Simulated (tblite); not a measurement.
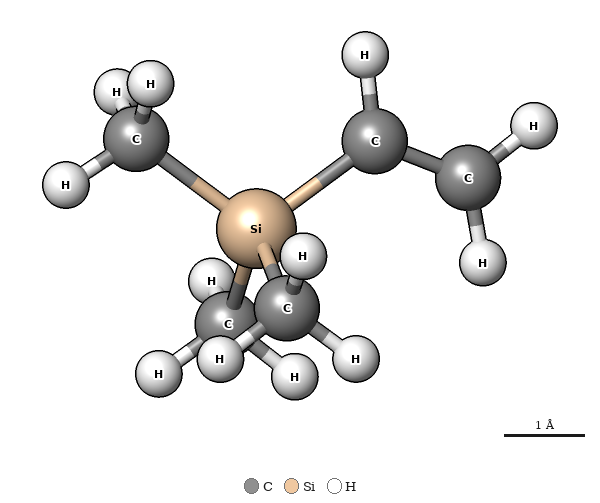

*The input geometry (ball-and-stick view, seen at a tilt).*

**Geometry relaxation, with input and output: C5H12Si**

C5H12Si, SMILES C=C[Si](C)(C)C, computed with GFN2-xTB geometry optimisation, gas phase (tblite 0.8.0).

### Input file
```
{"job": {"xc": "GFN2-xTB", "basis": "xTB", "kind": "relax"}, "charge": 0, "multiplicity": 1}
C      0.949200     0.899000    -2.231100
C     -0.142700     0.773000    -1.479700
Si    -0.179000    -0.077000     0.216500
C     -1.999600    -0.249300     0.758400
C      0.629600    -1.802400     0.100300
C      0.775500     0.988900     1.482100
H      1.917500     0.505800    -1.918500
H      0.935900     1.395700    -3.190700
H     -1.083800     1.191000    -1.855000
H     -2.568700    -0.846000     0.051500
H     -2.482700     0.720500     0.833100
H     -2.079600    -0.729000     1.729400
H      0.598000    -2.320200     1.054800
H      0.124300    -2.427600    -0.630400
H      1.671000    -1.728300    -0.198400
H      0.338800     1.979300     1.575100
H      0.770600     0.533600     2.468500
H      1.811700     1.116600     1.183000
```

The first line tells a small driver script what to run in tblite; the rest is the geometry in Å.

Machine: 1 CPU thread, shared host.

Run as:
```bash
OMP_NUM_THREADS=1 python <driver script> task.json out
```

### What the program printed
```
step      E/eV     max force
  0    -503.06659    0.433
  1    -503.07129    0.242
  2    -503.07341    0.188
  3    -503.07424    0.091
  4    -503.07449    0.052
  5    -503.07459    0.026
  6    -503.07463    0.015
  7    -503.07464    0.009
  8    -503.07464    0.009
  9    -503.07464    0.006
 10    -503.07465    0.002
```

### Trajectory as extended XYZ (Å, eV, eV/Å), 11 frames, from step=0 to step=10
```
18
Properties=species:S:1:pos:R:3:forces:R:3 step=0 energy=-503.06659
C     0.9492    0.8990   -2.2311   -0.1330  -0.1080   0.2680
C    -0.1427    0.7730   -1.4797    0.1460   0.1100  -0.2790
Si   -0.1790   -0.0770    0.2165   -0.0090   0.0110  -0.0130
C    -1.9996   -0.2493    0.7584   -0.0030  -0.0030   0.0040
C     0.6296   -1.8024    0.1003   -0.0010  -0.0040  -0.0030
C     0.7755    0.9889    1.4821    0.0000   0.0050   0.0050
H     1.9175    0.5058   -1.9185   -0.4010   0.1400  -0.0860
H     0.9359    1.3957   -3.1907    0.0310  -0.0200   0.0220
H    -1.0838    1.1910   -1.8550    0.3700  -0.1300   0.0840
H    -2.5687   -0.8460    0.0515    0.0030   0.0050   0.0050
H    -2.4827    0.7205    0.8331    0.0030  -0.0070  -0.0010
H    -2.0796   -0.7290    1.7294    0.0000   0.0030  -0.0070
H     0.5980   -2.3202    1.0548    0.0030   0.0050  -0.0100
H     0.1243   -2.4276   -0.6304    0.0070   0.0090   0.0120
H     1.6710   -1.7283   -0.1984   -0.0110  -0.0030   0.0050
H     0.3388    1.9793    1.5751    0.0040  -0.0150  -0.0010
H     0.7706    0.5336    2.4685    0.0030   0.0040  -0.0100
H     1.8117    1.1166    1.1830   -0.0100  -0.0020   0.0050
18
Properties=species:S:1:pos:R:3:forces:R:3 step=1 energy=-503.07129
C     0.9473    0.8974   -2.2272    0.0770   0.0630  -0.1610
C    -0.1406    0.7746   -1.4837   -0.0880  -0.0400   0.1220
Si   -0.1792   -0.0768    0.2163   -0.0020   0.0290  -0.0530
C    -1.9996   -0.2494    0.7585    0.0000   0.0010  -0.0020
C     0.6296   -1.8025    0.1003   -0.0030   0.0070   0.0000
C     0.7755    0.9890    1.4822   -0.0030  -0.0020  -0.0040
H     1.9117    0.5078   -1.9198   -0.2330   0.0630  -0.0150
H     0.9363    1.3954   -3.1904    0.0300  -0.0590   0.0980
H    -1.0785    1.1892   -1.8538    0.2240  -0.0590   0.0140
H    -2.5686   -0.8459    0.0515    0.0010   0.0020   0.0030
H    -2.4827    0.7204    0.8331    0.0010  -0.0040  -0.0010
H    -2.0796   -0.7290    1.7293    0.0010   0.0010  -0.0030
H     0.5980   -2.3201    1.0547    0.0020   0.0040  -0.0050
H     0.1244   -2.4275   -0.6302    0.0020   0.0030   0.0050
H     1.6709   -1.7283   -0.1983   -0.0050  -0.0020   0.0030
H     0.3389    1.9791    1.5750    0.0000  -0.0060   0.0000
H     0.7706    0.5337    2.4684    0.0020   0.0010  -0.0050
H     1.8116    1.1166    1.1831   -0.0050  -0.0010   0.0040
18
Properties=species:S:1:pos:R:3:forces:R:3 step=2 energy=-503.07341
C     0.9478    0.8978   -2.2283   -0.1460   0.0700  -0.0700
C    -0.1412    0.7746   -1.4834    0.1300  -0.0840   0.1060
Si   -0.1793   -0.0763    0.2153    0.0020   0.0110  -0.0220
C    -1.9997   -0.2494    0.7584    0.0060   0.0030  -0.0060
C     0.6296   -1.8024    0.1002   -0.0050   0.0160  -0.0010
C     0.7754    0.9889    1.4822   -0.0050  -0.0070  -0.0110
H     1.9053    0.5098   -1.9206   -0.0360  -0.0130   0.0400
H     0.9370    1.3942   -3.1886    0.0190  -0.0110   0.0090
H    -1.0724    1.1874   -1.8530    0.0410   0.0150  -0.0460
H    -2.5686   -0.8459    0.0516   -0.0020   0.0000   0.0000
H    -2.4827    0.7203    0.8331   -0.0020   0.0000   0.0000
H    -2.0796   -0.7289    1.7292    0.0030   0.0000  -0.0010
H     0.5981   -2.3200    1.0545    0.0000   0.0040  -0.0010
H     0.1245   -2.4273   -0.6301   -0.0010  -0.0010   0.0010
H     1.6707   -1.7284   -0.1982    0.0000  -0.0010   0.0010
H     0.3389    1.9789    1.5750   -0.0020   0.0000   0.0010
H     0.7707    0.5337    2.4682    0.0000  -0.0020  -0.0030
H     1.8114    1.1165    1.1832    0.0000  -0.0010   0.0020
18
Properties=species:S:1:pos:R:3:forces:R:3 step=3 energy=-503.07424
C     0.9454    0.8990   -2.2295   -0.0130   0.0160  -0.0260
C    -0.1392    0.7733   -1.4818    0.0100  -0.0430   0.0800
Si   -0.1793   -0.0759    0.2147    0.0060  -0.0130   0.0220
C    -1.9996   -0.2493    0.7583    0.0070   0.0030  -0.0070
C     0.6295   -1.8021    0.1002   -0.0040   0.0110  -0.0010
C     0.7753    0.9888    1.4820   -0.0050  -0.0050  -0.0080
H     1.9022    0.5104   -1.9203   -0.0130  -0.0140   0.0310
H     0.9376    1.3937   -3.1878   -0.0020   0.0280  -0.0570
H    -1.0694    1.1869   -1.8534    0.0200   0.0120  -0.0280
H    -2.5686   -0.8458    0.0516   -0.0020   0.0000  -0.0010
H    -2.4827    0.7202    0.8331   -0.0020   0.0010   0.0000
H    -2.0795   -0.7289    1.7292    0.0050   0.0010  -0.0030
H     0.5981   -2.3199    1.0544   -0.0010   0.0070  -0.0010
H     0.1245   -2.4273   -0.6300   -0.0010   0.0000   0.0000
H     1.6706   -1.7284   -0.1981    0.0010   0.0000   0.0010
H     0.3389    1.9788    1.5750   -0.0020   0.0010   0.0010
H     0.7707    0.5337    2.4681   -0.0020  -0.0030  -0.0050
H     1.8114    1.1165    1.1833    0.0010   0.0000   0.0010
18
Properties=species:S:1:pos:R:3:forces:R:3 step=4 energy=-503.07449
C     0.9446    0.8994   -2.2301   -0.0010   0.0000  -0.0010
C    -0.1385    0.7724   -1.4802   -0.0040  -0.0050   0.0130
Si   -0.1792   -0.0760    0.2149    0.0030  -0.0190   0.0370
C    -1.9994   -0.2493    0.7582    0.0020   0.0010  -0.0030
C     0.6294   -1.8018    0.1002    0.0000   0.0010   0.0000
C     0.7752    0.9887    1.4818    0.0000   0.0000  -0.0010
H     1.9008    0.5104   -1.9197   -0.0030  -0.0120   0.0220
H     0.9377    1.3940   -3.1887   -0.0110   0.0240  -0.0450
H    -1.0679    1.1869   -1.8539    0.0180   0.0030  -0.0100
H    -2.5687   -0.8458    0.0516   -0.0010   0.0000  -0.0010
H    -2.4827    0.7202    0.8331   -0.0010   0.0000  -0.0010
H    -2.0794   -0.7289    1.7291    0.0060   0.0020  -0.0050
H     0.5981   -2.3198    1.0544   -0.0010   0.0070  -0.0010
H     0.1245   -2.4273   -0.6300   -0.0010   0.0020   0.0010
H     1.6706   -1.7285   -0.1981   -0.0010   0.0010   0.0000
H     0.3388    1.9788    1.5751   -0.0020  -0.0010   0.0000
H     0.7707    0.5336    2.4680   -0.0020  -0.0030  -0.0050
H     1.8113    1.1165    1.1833   -0.0010  -0.0010   0.0000
18
Properties=species:S:1:pos:R:3:forces:R:3 step=5 energy=-503.07459
C     0.9442    0.8997   -2.2304    0.0090  -0.0030   0.0000
C    -0.1382    0.7719   -1.4793   -0.0030   0.0090  -0.0160
Si   -0.1791   -0.0764    0.2157    0.0010  -0.0120   0.0230
C    -1.9994   -0.2492    0.7581   -0.0030   0.0000   0.0000
C     0.6293   -1.8017    0.1002    0.0030  -0.0060   0.0000
C     0.7751    0.9887    1.4817    0.0030   0.0030   0.0050
H     1.9001    0.5102   -1.9190   -0.0030  -0.0060   0.0120
H     0.9376    1.3946   -3.1898   -0.0140   0.0100  -0.0170
H    -1.0669    1.1869   -1.8543    0.0080   0.0010  -0.0010
H    -2.5687   -0.8458    0.0516    0.0000   0.0010  -0.0010
H    -2.4828    0.7202    0.8331    0.0000   0.0000  -0.0010
H    -2.0792   -0.7289    1.7290    0.0040   0.0010  -0.0030
H     0.5981   -2.3196    1.0543   -0.0010   0.0040   0.0010
H     0.1244   -2.4273   -0.6299   -0.0010   0.0020   0.0010
H     1.6706   -1.7284   -0.1981    0.0000   0.0020   0.0000
H     0.3388    1.9788    1.5750   -0.0020  -0.0020  -0.0010
H     0.7706    0.5336    2.4678   -0.0010  -0.0030  -0.0020
H     1.8113    1.1165    1.1833   -0.0010  -0.0010  -0.0010
18
Properties=species:S:1:pos:R:3:forces:R:3 step=6 energy=-503.07463
C     0.9442    0.8998   -2.2306    0.0070  -0.0010  -0.0030
C    -0.1381    0.7718   -1.4792    0.0030   0.0070  -0.0130
Si   -0.1790   -0.0768    0.2163    0.0000  -0.0020   0.0050
C    -1.9994   -0.2492    0.7581   -0.0030   0.0000   0.0010
C     0.6294   -1.8018    0.1002    0.0030  -0.0050   0.0010
C     0.7752    0.9887    1.4818    0.0030   0.0020   0.0050
H     1.8998    0.5100   -1.9186   -0.0030  -0.0030   0.0060
H     0.9373    1.3949   -3.1904   -0.0120   0.0020  -0.0010
H    -1.0664    1.1869   -1.8545    0.0020   0.0010   0.0000
H    -2.5687   -0.8458    0.0516    0.0010   0.0000  -0.0010
H    -2.4828    0.7202    0.8330    0.0010   0.0010  -0.0010
H    -2.0791   -0.7288    1.7289    0.0020   0.0000  -0.0010
H     0.5981   -2.3194    1.0543    0.0000   0.0010   0.0030
H     0.1244   -2.4272   -0.6299   -0.0020   0.0010   0.0000
H     1.6706   -1.7284   -0.1981    0.0010   0.0010   0.0000
H     0.3387    1.9787    1.5750   -0.0020  -0.0010  -0.0010
H     0.7706    0.5335    2.4678    0.0000  -0.0020   0.0010
H     1.8113    1.1164    1.1833    0.0000   0.0000  -0.0010
18
Properties=species:S:1:pos:R:3:forces:R:3 step=7 energy=-503.07464
C     0.9443    0.8998   -2.2307    0.0030   0.0000  -0.0040
C    -0.1380    0.7719   -1.4793    0.0040   0.0030  -0.0050
Si   -0.1790   -0.0769    0.2166    0.0010   0.0030  -0.0050
C    -1.9994   -0.2492    0.7581   -0.0010   0.0000   0.0000
C     0.6294   -1.8019    0.1002    0.0010  -0.0020   0.0010
C     0.7752    0.9888    1.4819    0.0010   0.0000   0.0030
H     1.8997    0.5099   -1.9183   -0.0020  -0.0020   0.0030
H     0.9370    1.3951   -3.1906   -0.0080  -0.0010   0.0030
H    -1.0663    1.1870   -1.8546    0.0000   0.0020  -0.0010
H    -2.5687   -0.8458    0.0516    0.0000   0.0000  -0.0020
H    -2.4828    0.7202    0.8330    0.0000   0.0010  -0.0010
H    -2.0791   -0.7288    1.7288    0.0010  -0.0010   0.0010
H     0.5981   -2.3194    1.0544    0.0010  -0.0010   0.0030
H     0.1244   -2.4272   -0.6299   -0.0020   0.0000   0.0000
H     1.6706   -1.7284   -0.1981    0.0010   0.0010   0.0000
H     0.3387    1.9787    1.5750   -0.0020   0.0000   0.0000
H     0.7706    0.5334    2.4678    0.0000  -0.0020   0.0030
H     1.8113    1.1164    1.1833    0.0010   0.0000   0.0000
18
Properties=species:S:1:pos:R:3:forces:R:3 step=8 energy=-503.07464
C     0.9444    0.8998   -2.2309    0.0000   0.0010  -0.0020
C    -0.1379    0.7720   -1.4795    0.0020   0.0000   0.0010
Si   -0.1790   -0.0769    0.2166    0.0010   0.0040  -0.0080
C    -1.9995   -0.2492    0.7581    0.0010   0.0000  -0.0010
C     0.6295   -1.8020    0.1002    0.0000   0.0000   0.0010
C     0.7753    0.9888    1.4820    0.0000  -0.0010   0.0010
H     1.8997    0.5098   -1.9181    0.0000  -0.0010   0.0010
H     0.9367    1.3951   -3.1907   -0.0050  -0.0010   0.0020
H    -1.0662    1.1870   -1.8547    0.0000   0.0020  -0.0010
H    -2.5687   -0.8458    0.0515    0.0000   0.0000  -0.0010
H    -2.4827    0.7203    0.8329    0.0000   0.0010  -0.0010
H    -2.0790   -0.7288    1.7288    0.0000  -0.0010   0.0010
H     0.5981   -2.3194    1.0545    0.0010  -0.0010   0.0030
H     0.1243   -2.4271   -0.6299   -0.0010   0.0000   0.0000
H     1.6706   -1.7283   -0.1981    0.0010   0.0000   0.0000
H     0.3386    1.9787    1.5750   -0.0020   0.0000   0.0010
H     0.7706    0.5333    2.4678    0.0010  -0.0010   0.0030
H     1.8113    1.1164    1.1833    0.0010   0.0000   0.0000
18
Properties=species:S:1:pos:R:3:forces:R:3 step=9 energy=-503.07464
C     0.9445    0.8998   -2.2310   -0.0020   0.0000   0.0000
C    -0.1378    0.7720   -1.4796    0.0000  -0.0010   0.0030
Si   -0.1789   -0.0769    0.2165    0.0010   0.0030  -0.0050
C    -1.9995   -0.2492    0.7580    0.0020   0.0000  -0.0010
C     0.6295   -1.8021    0.1003    0.0000   0.0020   0.0010
C     0.7753    0.9888    1.4821   -0.0010  -0.0020   0.0000
H     1.8996    0.5097   -1.9180    0.0010  -0.0010  -0.0010
H     0.9364    1.3951   -3.1907   -0.0030  -0.0010   0.0000
H    -1.0662    1.1871   -1.8547    0.0010   0.0020  -0.0010
H    -2.5687   -0.8458    0.0515    0.0000   0.0000  -0.0010
H    -2.4827    0.7203    0.8329    0.0000   0.0000  -0.0010
H    -2.0790   -0.7288    1.7288    0.0000   0.0000   0.0000
H     0.5981   -2.3194    1.0546    0.0010  -0.0010   0.0010
H     0.1243   -2.4271   -0.6299    0.0000   0.0000   0.0010
H     1.6707   -1.7283   -0.1981    0.0000  -0.0010   0.0000
H     0.3385    1.9786    1.5750   -0.0010  -0.0010   0.0010
H     0.7706    0.5333    2.4679    0.0010  -0.0010   0.0020
H     1.8113    1.1164    1.1833    0.0000   0.0000   0.0010
18
Properties=species:S:1:pos:R:3:forces:R:3 step=10 energy=-503.07465
C     0.9445    0.8998   -2.2310   -0.0020  -0.0010   0.0010
C    -0.1378    0.7721   -1.4796   -0.0010   0.0000   0.0020
Si   -0.1789   -0.0768    0.2164    0.0010   0.0010  -0.0010
C    -1.9995   -0.2492    0.7580    0.0020   0.0000  -0.0010
C     0.6295   -1.8021    0.1003    0.0000   0.0020   0.0010
C     0.7753    0.9887    1.4821   -0.0010  -0.0020   0.0000
H     1.8996    0.5096   -1.9179    0.0010   0.0000  -0.0020
H     0.9361    1.3951   -3.1907   -0.0010  -0.0010  -0.0010
H    -1.0661    1.1872   -1.8548    0.0010   0.0020  -0.0010
H    -2.5687   -0.8458    0.0514    0.0000   0.0000   0.0000
H    -2.4827    0.7203    0.8329    0.0000   0.0000  -0.0010
H    -2.0790   -0.7288    1.7288    0.0000   0.0000  -0.0010
H     0.5982   -2.3194    1.0547    0.0010   0.0000   0.0000
H     0.1242   -2.4271   -0.6298    0.0000   0.0000   0.0020
H     1.6707   -1.7283   -0.1981    0.0000  -0.0010   0.0010
H     0.3385    1.9786    1.5751    0.0000  -0.0020   0.0010
H     0.7706    0.5332    2.4680    0.0010   0.0000   0.0000
H     1.8113    1.1164    1.1833   -0.0010   0.0000   0.0020
```

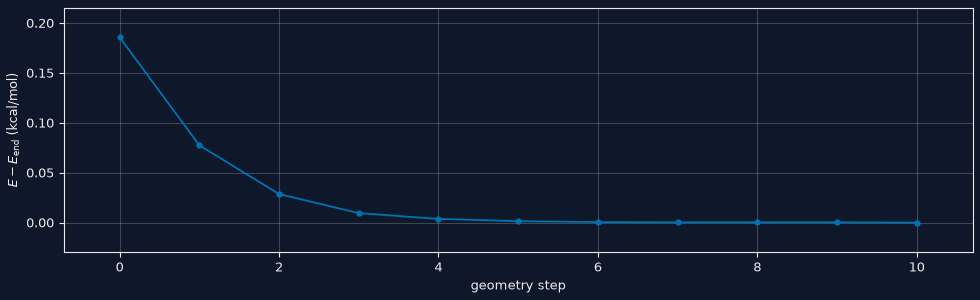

*Progress of the relaxation, step by step (steps are counted from 0).*

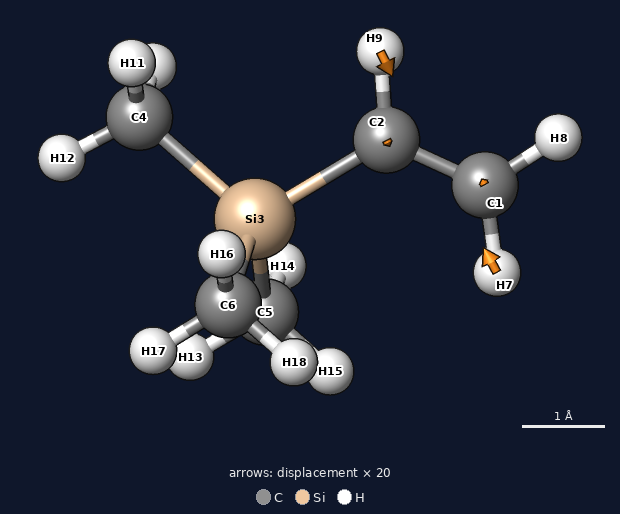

*The starting structure with the displacements as orange arrows, magnified 20 times (ball-and-stick view, seen at a tilt). The two geometries are laid on each other by the best rigid fit.*

The largest moves after the best rigid fit, 0.018 Å, are those of H7 and H9. By element the largest moves are H 0.018 Å, C 0.005 Å. Si stays in place. Distances before and after: C1–H7 1.091 → 1.078 Å, C2–H9 1.096 → 1.084 Å, C1–C2 1.331 → 1.324 Å. The energy falls by 0.19 kcal/mol in 10 geometry steps. Largest force component: 0.4 eV/Å at the start, 0.002 eV/Å at the end. (Atoms are counted from 1 in the order of the input.)

### Results in brief

- outcome: converged
- total energy: −503.0746 eV
- peak memory: 0.18 GiB

Cost: the GFN2-xTB geometry optimisation behind this (18 atoms in its input) took 0.07 s of wall time on one thread of Intel Xeon at 2.6 GHz. The machine was shared, so the time is rough.
